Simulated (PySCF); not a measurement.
**C2H5 (SMILES [CH2]C): levels of theory compared**

We compute a comparison of 3 runs (UCCSDT/STO-6G, UCISD/STO-6G, UCCSD(T)/STO-6G) of C2H5. 

The calculation is run with PySCF 2.14.0.

2 further runs of the same task are left out: 2 set aside as unsound or not needed.

### 1 The system as given

C2H5 has 7 atoms, charge 0, and is taken as a doublet. As SMILES, `[CH2]C`. The shape is that of a GFN2-xTB optimisation.

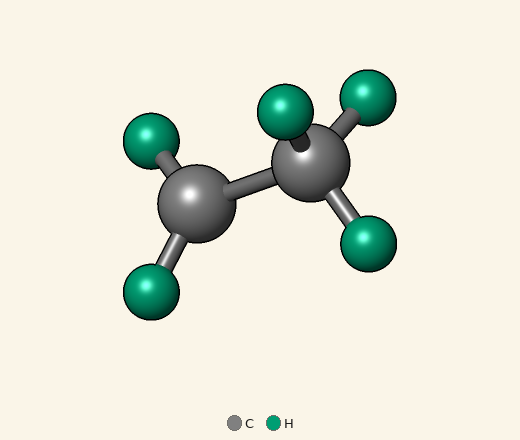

Viewed from a chosen angle; carbon grey, hydrogen teal.

### 2 A single-point energy at UCCSDT/STO-6G (run 1)

The input, input.py:

```python
from pyscf import gto, cc

mol = gto.M(
    atom='''
C   -0.125610  -0.841030   0.088540
C    0.094360   0.600370  -0.103760
H   -1.119430  -1.242830   0.109160
H    0.692990  -1.489470   0.330600
H    1.075180   0.795660  -0.537040
H    0.058050   1.141370   0.852740
H   -0.675560   1.035940  -0.740230
''',
    max_memory=1860,
    spin=1,
    basis='sto-6g',
    verbose=3,
)

calc0 = mol.UHF()
calc0.conv_tol = 1e-10
calc0.kernel()
if not calc0.converged:
    calc0 = calc0.newton().run(calc0.mo_coeff, calc0.mo_occ)

mycc = cc.CCSDT(calc0, frozen=2)
mycc.kernel()
energy = mycc.e_tot
print(f'total energy: {energy:.8f} hartree')
```

On the command line:

```bash
$ OMP_NUM_THREADS=1 python input.py
```

The program printed:

```text
converged SCF energy = -78.4193873222354  <S^2> = 0.76551259  2S+1 = 2.0154529
_make_eris_incore_UCCSDT

WARN: A large `blksize_v_aaa` is being used, which may cause large memory consumption
      for storing contraction intermediates. If memory is sufficient, consider using
      `pyscf.cc.uccsdt_highm.UCCSDT` instead.

WARN: A large `blksize_v_aab` is being used, which may cause large memory consumption
      for storing contraction intermediates. If memory is sufficient, consider using
      `pyscf.cc.uccsdt_highm.UCCSDT` instead.

UCCSDT converged
E(UCCSDT) = -78.54454572782039   E_corr = -0.1251584055850226
E_corr(same-spin) = -0.00619493878694141
E_corr(oppo-spin) = -0.118963466798081
total energy: -78.54454573 hartree
```

Run time: 2.6 s. Hardware: 1 thread of Arm Neoverse V1, shared host; peak memory 0.12 GiB.

### 3 The energy at UCISD/STO-6G (run 2)

The input, calc.py:

```python
from pyscf import gto, scf, ci

system = gto.M(
    atom='''
C       -0.125610      -0.841030       0.088540
C        0.094360       0.600370      -0.103760
H       -1.119430      -1.242830       0.109160
H        0.692990      -1.489470       0.330600
H        1.075180       0.795660      -0.537040
H        0.058050       1.141370       0.852740
H       -0.675560       1.035940      -0.740230
''',
    verbose=3,
    max_memory=1860,
    spin=1,
    basis='sto-6g',
)

myscf = scf.UHF(system)
myscf.conv_tol = 1e-10
myscf.kernel()
if not myscf.converged:
    myscf = myscf.newton().run(myscf.mo_coeff, myscf.mo_occ)

cisd = ci.CISD(myscf, frozen=2)
cisd.kernel()
energy = cisd.e_tot
print(f'total energy: {energy:.8f} hartree')
```

On the command line:

```bash
$ OMP_NUM_THREADS=1 python calc.py
```

The program printed:

```text
converged SCF energy = -78.4193873222354  <S^2> = 0.76551259  2S+1 = 2.0154529
E(UCISD) = -78.53743513484926  E_corr = -0.1180478126138996
total energy: -78.53743513 hartree
```

It took 0.97 s on 1 thread of Arm Neoverse V1, shared host; peak memory 0.1 GiB.

### 4 A single-point energy at UCCSD(T)/STO-6G (run 3)

The input, geometry.xyz:

```xyz
7

C     -0.125610    -0.841030     0.088540
C      0.094360     0.600370    -0.103760
H     -1.119430    -1.242830     0.109160
H      0.692990    -1.489470     0.330600
H      1.075180     0.795660    -0.537040
H      0.058050     1.141370     0.852740
H     -0.675560     1.035940    -0.740230
```

The input, calc.py:

```python
# [CH2]C
from pyscf import gto, scf, cc

molecule = gto.Mole()
molecule.atom = 'geometry.xyz'
molecule.basis = 'sto-6g'
molecule.verbose = 3
molecule.spin = 1
molecule.max_memory = 1860
molecule.build()

hf = scf.UHF(molecule)
hf.conv_tol = 1e-10
hf.kernel()
if not hf.converged:
    hf = hf.newton().run(hf.mo_coeff, hf.mo_occ)

mycc = cc.CCSD(hf, frozen=2)
mycc.kernel()
e_t = mycc.ccsd_t()
energy = mycc.e_tot + e_t
print('E = %.10f Eh' % energy)
```

On the command line:

```bash
$ OMP_NUM_THREADS=1 python calc.py
```

The program printed:

```text
converged SCF energy = -78.4193873222354  <S^2> = 0.76551259  2S+1 = 2.0154529
E(UCCSD) = -78.54381832694638  E_corr = -0.1244310047110102
UCCSD(T) correction = -0.000532600744362213
E = -78.5443509277 Eh
```

Run time: 1 s. Hardware: 1 thread of Arm Neoverse V1, shared host; peak memory 0.1 GiB.

### 5 The series

```csv
run,level,energy (Eh),dipole moment (D) of the reference,HOMO energy (eV),LUMO energy (eV),wall time
1,UCCSDT/STO-6G,-78.544546,0.11,-8.72,8.86,2.6 s
2,UCISD/STO-6G,-78.537435,0.11,-8.72,8.86,0.97 s
3,UCCSD(T)/STO-6G,-78.544351,0.11,-8.72,8.86,1 s
```

### 6 Summary of results

| quantity | value |
| --- | --- |
| run 3: total energy | -78.54435 Eh |
| run 3: dipole moment (Hartree–Fock density) | 0.11 D |
| run 3: HOMO energy (Hartree–Fock orbitals) (highest over α and β) | -8.72 eV |
| run 3: LUMO energy (Hartree–Fock orbitals) (lowest over α and β) | 8.86 eV |
| run 3: correlation energy (2 core orbitals frozen) | -125.0 mEh |
| run 3: (T) correction | -0.53 mEh |
| run 3: ⟨S²⟩ of the reference determinant | 0.766 |
| run 3: T1 diagnostic | 0.005 |

In words: In runs 1, 2, 3 the basis is minimal, so the values are rough. All runs together took 4.6 s, the longest 2.6 s.
